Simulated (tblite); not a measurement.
**Geometry relaxation, with input and output: C₅H₈OSi**

- system: C₅H₈OSi, SMILES C=C1CC=C[SiH2]O1
- method: GFN2-xTB geometry optimisation, gas phase (tblite 0.8.0)

It belongs to a series of runs on one base structure; here: terminal O group replaced by H.

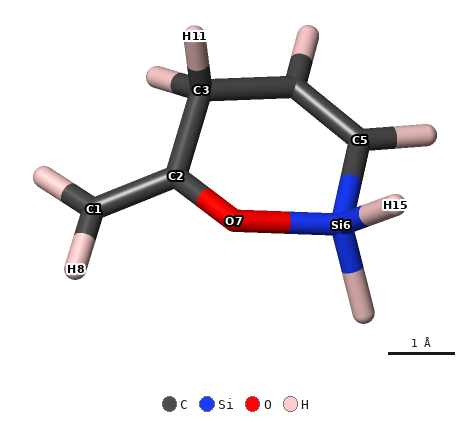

The input geometry (stick view, seen at a tilt; atoms are numbered from 1 in the order of the input).

### Input file
```
{"job": {"kind": "relax", "xc": "GFN2-xTB", "basis": "xTB"}, "charge": 0, "multiplicity": 1}
C      2.337900    -0.164500    -0.565200
C      1.052400     0.228300    -0.398400
C      0.580600     0.788200     0.946200
C     -0.828000     0.405300     1.353100
C     -1.769200    -0.062900     0.528700
Si    -1.414700    -0.241800    -1.274400
O      0.199700     0.156700    -1.492800
H      2.671100    -0.532900    -1.521300
H      3.064200    -0.113500     0.237100
H      1.250300     0.472900     1.745500
H      0.617900     1.885000     0.897000
H     -1.075500     0.524600     2.415200
H     -2.768900    -0.323500     0.862700
H     -1.649300    -1.642200    -1.699500
H     -2.272900     0.685700    -2.055900
```

The first line tells a small driver script what to run in tblite; the rest is the geometry in Å.

Run on 1 CPU thread, shared host.

Run as:
```bash
OMP_NUM_THREADS=1 python <driver script> task.json out
```

### Output
```
step      E/eV     max force
  0    -559.75689    1.490
  1    -559.82677    1.114
  2    -559.86852    0.421
  3    -559.89154    0.336
  4    -559.90364    0.297
  5    -559.91142    0.272
  6    -559.92166    0.249
  7    -559.93109    0.288
  8    -559.93812    0.210
  9    -559.94196    0.212
 10    -559.94412    0.133
 11    -559.94573    0.101
 12    -559.94732    0.088
 13    -559.94806    0.065
 14    -559.94848    0.057
 15    -559.94879    0.045
 16    -559.94909    0.041
 17    -559.94934    0.043
 18    -559.94960    0.055
 19    -559.94994    0.052
 20    -559.95042    0.066
 21    -559.95094    0.061
 22    -559.95133    0.045
 23    -559.95161    0.051
 24    -559.95185    0.040
 25    -559.95208    0.044
 26    -559.95226    0.029
 27    -559.95238    0.027
 28    -559.95250    0.029
 29    -559.95268    0.038
 30    -559.95293    0.050
 31    -559.95323    0.048
 32    -559.95354    0.046
 33    -559.95392    0.063
 34    -559.95444    0.078
 35    -559.95504    0.067
 36    -559.95560    0.066
 37    -559.95611    0.061
 38    -559.95661    0.076
 39    -559.95714    0.084
 40    -559.95769    0.069
 41    -559.95821    0.056
 42    -559.95877    0.067
 43    -559.95951    0.091
 44    -559.96047    0.098
 45    -559.96152    0.096
 46    -559.96258    0.099
 47    -559.96375    0.102
 48    -559.96286    0.230
 49    -559.96645    0.179
 50    -559.96791    0.134
 51    -559.97219    0.114
 52    -559.97320    0.104
 53    -559.97536    0.068
 54    -559.97633    0.061
 55    -559.97706    0.056
 56    -559.97753    0.048
 57    -559.97779    0.036
 58    -559.97800    0.028
 59    -559.97811    0.030
 60    -559.97824    0.026
 61    -559.97833    0.019
 62    -559.97840    0.015
 63    -559.97844    0.014
 64    -559.97847    0.013
 65    -559.97850    0.012
 66    -559.97853    0.013
 67    -559.97855    0.011
 68    -559.97857    0.009
```

### Trajectory as extended XYZ (Å, eV, eV/Å), 7 of the 69 frames kept, from step=0 to step=68
```
15
Properties=species:S:1:pos:R:3:forces:R:3 step=0 energy=-559.75689
C     2.3379   -0.1645   -0.5652   -1.3130   0.4190   0.2240
C     1.0524    0.2283   -0.3984    1.2120  -0.3440  -0.2930
C     0.5806    0.7882    0.9462   -0.7430  -0.2570  -0.5470
C    -0.8280    0.4053    1.3531   -0.4870  -0.2420   0.0450
C    -1.7692   -0.0629    0.5287    0.2860   0.2260   0.4420
Si   -1.4147   -0.2418   -1.2744    0.4110   0.0020  -1.0830
O     0.1997    0.1567   -1.4928   -0.5360  -0.0830   1.3880
H     2.6711   -0.5329   -1.5213   -0.0230   0.0270   0.1100
H     3.0642   -0.1135    0.2371   -0.2890   0.0170  -0.2410
H     1.2503    0.4729    1.7455    0.1700  -0.0290  -0.1670
H     0.6179    1.8850    0.8970    0.0280  -0.0580  -0.0300
H    -1.0755    0.5246    2.4152    0.3270   0.0690  -0.2930
H    -2.7689   -0.3235    0.8627    0.3060   0.1320   0.2790
H    -1.6493   -1.6422   -1.6995    0.1920   0.2740   0.0330
H    -2.2729    0.6857   -2.0559    0.4590  -0.1530   0.1330
15
Properties=species:S:1:pos:R:3:forces:R:3 step=11 energy=-559.94573
C     2.2982   -0.1592   -0.5648   -0.0610   0.0160  -0.0330
C     1.0386    0.2136   -0.3844    0.0210   0.0150   0.0590
C     0.5581    0.7692    0.9295   -0.0840   0.0250   0.0490
C    -0.8322    0.3844    1.3451   -0.0410  -0.0290   0.0210
C    -1.7886   -0.0657    0.5401    0.0060  -0.0080   0.0020
Si   -1.4293   -0.2574   -1.2911    0.0050  -0.0010   0.1010
O     0.1487    0.1518   -1.4053    0.0510  -0.0180  -0.0350
H     2.6308   -0.5266   -1.5159    0.0540  -0.0490  -0.0580
H     3.0203   -0.0897    0.2273   -0.0020  -0.0060  -0.0320
H     1.2622    0.4700    1.7121   -0.0450   0.0600  -0.0600
H     0.5882    1.8667    0.8693    0.0140  -0.0330   0.0020
H    -1.0205    0.5343    2.4031   -0.0110  -0.0220   0.0310
H    -2.7566   -0.3029    0.9603    0.0470   0.0130  -0.0110
H    -1.5810   -1.6437   -1.7404   -0.0050   0.0330   0.0000
H    -2.1414    0.7208   -2.1068    0.0520   0.0030  -0.0340
15
Properties=species:S:1:pos:R:3:forces:R:3 step=23 energy=-559.95161
C     2.2990   -0.1636   -0.5699   -0.0050   0.0100   0.0040
C     1.0425    0.2131   -0.3749   -0.0240  -0.0450   0.0030
C     0.5474    0.7773    0.9323    0.0060   0.0040  -0.0140
C    -0.8363    0.3739    1.3573    0.0160  -0.0200  -0.0030
C    -1.7939   -0.0621    0.5469    0.0120  -0.0150  -0.0070
Si   -1.4269   -0.2470   -1.2810    0.0140   0.0070  -0.0280
O     0.1553    0.1389   -1.3966    0.0090  -0.0050  -0.0220
H     2.6168   -0.5414   -1.5254   -0.0020   0.0040   0.0240
H     3.0384   -0.0921    0.2057   -0.0170   0.0010   0.0010
H     1.2611    0.5082    1.7138   -0.0100   0.0320   0.0090
H     0.5562    1.8721    0.8493    0.0070   0.0160   0.0070
H    -1.0197    0.5007    2.4199    0.0120  -0.0150   0.0010
H    -2.7580   -0.3172    0.9616    0.0020   0.0160   0.0190
H    -1.5993   -1.6308   -1.7272   -0.0090   0.0020   0.0000
H    -2.0869    0.7355   -2.1337   -0.0100   0.0090   0.0060
15
Properties=species:S:1:pos:R:3:forces:R:3 step=34 energy=-559.95444
C     2.3001   -0.1724   -0.5579    0.0070   0.0110   0.0150
C     1.0429    0.2051   -0.3726   -0.0030  -0.0360  -0.0030
C     0.5445    0.7937    0.9232    0.0340   0.0000  -0.0310
C    -0.8223    0.3536    1.3588   -0.0090  -0.0020  -0.0070
C    -1.7865   -0.0610    0.5463   -0.0330  -0.0090  -0.0380
Si   -1.4314   -0.2322   -1.2851   -0.0020  -0.0150  -0.0330
O     0.1614    0.1077   -1.3970   -0.0100   0.0170  -0.0070
H     2.6221   -0.5624   -1.5075    0.0070  -0.0030   0.0520
H     3.0298   -0.0877    0.2247    0.0280  -0.0040  -0.0160
H     1.2676    0.5740    1.7117    0.0040   0.0090  -0.0360
H     0.5181    1.8858    0.8060   -0.0070  -0.0080   0.0000
H    -0.9959    0.4322    2.4253    0.0160   0.0330   0.0690
H    -2.7438   -0.3249    0.9682   -0.0320  -0.0390   0.0160
H    -1.6379   -1.6134   -1.7319    0.0020   0.0440  -0.0010
H    -2.0729    0.7673   -2.1340   -0.0020   0.0010   0.0210
15
Properties=species:S:1:pos:R:3:forces:R:3 step=45 energy=-559.96152
C     2.3104   -0.2100   -0.5020    0.0080   0.0270  -0.0100
C     1.0477    0.1739   -0.3752   -0.0080  -0.0200  -0.0060
C     0.5217    0.8416    0.8685    0.0170  -0.0020  -0.0050
C    -0.7884    0.3010    1.3653   -0.0320   0.0270  -0.0260
C    -1.7742   -0.0893    0.5661   -0.0200   0.0190  -0.0800
Si   -1.4462   -0.1705   -1.2806   -0.0210  -0.0590  -0.0290
O     0.1753    0.0068   -1.3963   -0.0230  -0.0090  -0.0160
H     2.6723   -0.6627   -1.4069   -0.0330  -0.0130  -0.0070
H     3.0177   -0.0611    0.2916    0.0130  -0.0120   0.0050
H     1.2793    0.7723    1.6480    0.0110   0.0260   0.0350
H     0.3748    1.9041    0.6362    0.0190   0.0120   0.0060
H    -0.8977    0.2913    2.4423   -0.0190   0.0230   0.0640
H    -2.7077   -0.4229    0.9957    0.0410  -0.0390   0.0090
H    -1.7491   -1.5081   -1.7907    0.0020   0.0160  -0.0240
H    -2.0401    0.8992   -2.0838    0.0440   0.0040   0.0850
15
Properties=species:S:1:pos:R:3:forces:R:3 step=57 energy=-559.97779
C     2.3088   -0.2537   -0.4433    0.0060   0.0160   0.0010
C     1.0431    0.1349   -0.3699    0.0030  -0.0020   0.0000
C     0.4844    0.9079    0.7987   -0.0010  -0.0130  -0.0030
C    -0.7655    0.2873    1.3577    0.0020  -0.0070  -0.0020
C    -1.7401   -0.1764    0.5831   -0.0120   0.0290   0.0140
Si   -1.4505   -0.1416   -1.2702    0.0080  -0.0090   0.0070
O     0.1824   -0.1431   -1.3761    0.0290  -0.0180  -0.0100
H     2.6829   -0.7914   -1.2954   -0.0340  -0.0020  -0.0120
H     3.0058   -0.0331    0.3426    0.0040   0.0030   0.0110
H     1.2493    0.9968    1.5690    0.0010   0.0030   0.0140
H     0.2450    1.9162    0.4402   -0.0090   0.0000   0.0010
H    -0.8302    0.2481    2.4388    0.0120   0.0020   0.0020
H    -2.6191   -0.6112    1.0348    0.0010   0.0050  -0.0050
H    -1.8537   -1.3674   -1.9458   -0.0010   0.0100  -0.0250
H    -1.9470    1.0921   -1.8861   -0.0070  -0.0180   0.0060
15
Properties=species:S:1:pos:R:3:forces:R:3 step=68 energy=-559.97857
C     2.3104   -0.2527   -0.4412   -0.0020  -0.0030   0.0010
C     1.0439    0.1320   -0.3663    0.0020   0.0000   0.0010
C     0.4821    0.9099    0.7972    0.0030  -0.0020   0.0000
C    -0.7639    0.2858    1.3600   -0.0010  -0.0030  -0.0040
C    -1.7402   -0.1748    0.5859   -0.0050  -0.0010  -0.0010
Si   -1.4483   -0.1433   -1.2680    0.0050   0.0010   0.0020
O     0.1850   -0.1590   -1.3705    0.0040  -0.0040   0.0010
H     2.6735   -0.7969   -1.2940    0.0020   0.0010  -0.0010
H     3.0113   -0.0303    0.3408   -0.0010   0.0050  -0.0040
H     1.2460    1.0093    1.5674    0.0050   0.0020   0.0020
H     0.2340    1.9139    0.4323    0.0030   0.0010  -0.0030
H    -0.8229    0.2449    2.4414   -0.0050  -0.0010  -0.0020
H    -2.6184   -0.6116    1.0363   -0.0080   0.0000   0.0050
H    -1.8548   -1.3557   -1.9650    0.0020   0.0010   0.0020
H    -1.9420    1.0940   -1.8780   -0.0030   0.0030   0.0020
```

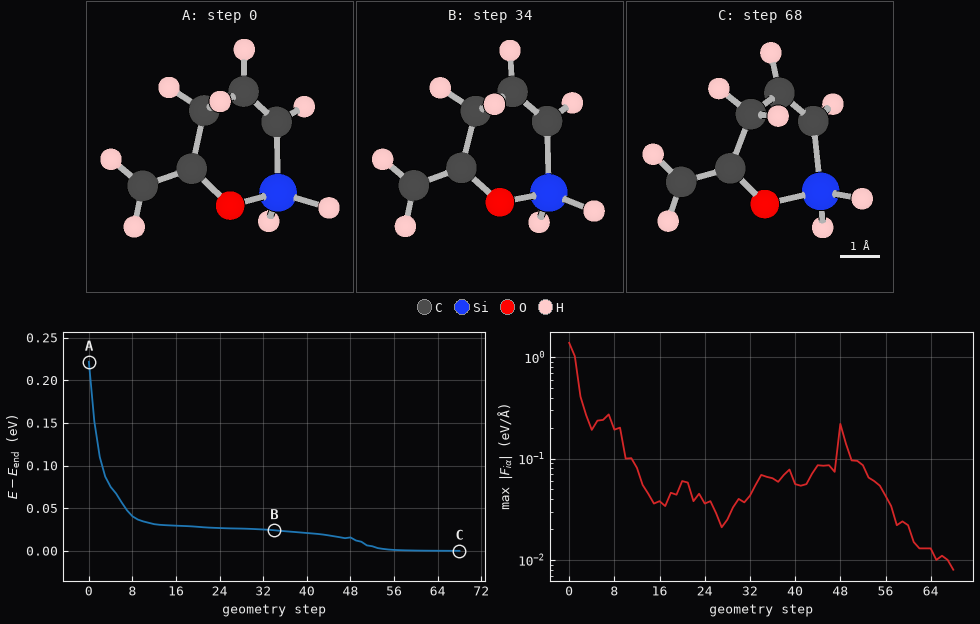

Frames of the relaxation (ball-and-stick view, seen at a tilt) above the curves, on which the letters mark them (steps are counted from 0).

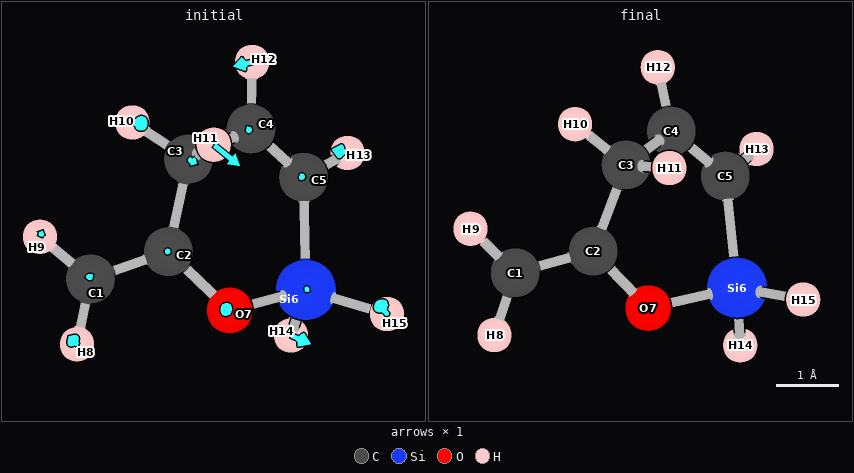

Before (left) and after (right) the relaxation, at one scale (ball-and-stick view, seen at a tilt). The teal arrows give the displacements, at true length. After 68 geometry steps the energy has fallen by 0.222 eV. The largest force component goes from 1.4 to 0.008 eV/Å. H11 moves most after the best rigid fit: 0.60 Å. By element the largest moves are H 0.60 Å, O 0.33 Å, C 0.21 Å, Si 0.11 Å. Distances before and after: Si6–O7 1.677 → 1.637 Å, C2–O7 1.389 → 1.353 Å, C5–Si6 1.846 → 1.877 Å, C1–C2 1.354 → 1.326 Å. Among the angles that change: Si6–C5–H13 117.0° → 123.1°, O7–Si6–H14 109.8° → 103.9°, C2–O7–Si6 120.0° → 125.8°. (Atoms are counted from 1 in the order of the input.)

### Summary

- outcome: converged
- total energy: −559.9786 eV
- peak memory: 0.18 GiB

Timing: the GFN2-xTB geometry optimisation behind this (15 atoms in its input) took 0.29 s on one thread of Intel Xeon 6975P-C. The machine was shared with other jobs, which can slow a run.
